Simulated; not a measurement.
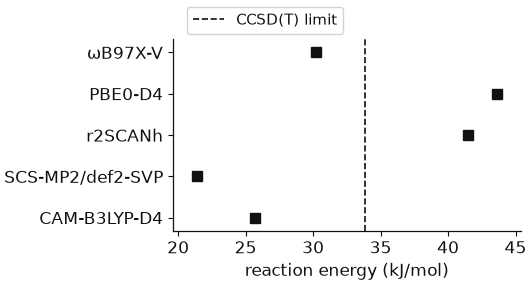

Electronic reaction energy of CH₅OPS (OCSP) + AsH₃O (O[AsH2]) → AsPH₄O (PO[AsH2]) + CH₄OS (OCS) (SMILES in brackets) at several levels (functionals in def2-TZVPP unless a basis is named), isolated molecules at PBE0-D4 triple-zeta geometries, minima by their frequencies, no zero-point or thermal terms. The line is frozen-core CCSD(T) at the basis limit (MP2 extrapolated from triple and quadruple zeta, plus CCSD(T) less MP2 in a smaller set). No dispersion term is added to r2SCANh. The distance of SCS-MP2/def2-SVP to the limit includes basis error.

What do zero-point energy and temperature add?

Zero-point change −7.0 kJ/mol; at 298.15 K and 1 bar the CCSD(T) limit plus thermal terms gives an enthalpy of reaction of 27.8 and a free energy of 21.1 kJ/mol (harmonic PBE0-D4 modes, ideal gas).

Give the values.

| level | kJ/mol | less CCSD(T) limit |
| --- | --- | --- |
| ωB97X-V | 30.2 | −3.6 |
| PBE0-D4 | 43.6 | 9.8 |
| r2SCANh | 41.5 | 7.6 |
| SCS-MP2/def2-SVP | 21.4 | −12.4 |
| CAM-B3LYP-D4 | 25.7 | −8.1 |
| CCSD(T) limit | 33.8 | 0.0 |

Note: no scalar relativity up to krypton; outer-core shells are correlated without core-valence functions, which makes the correlated values less sure; one conformer of each flexible molecule.
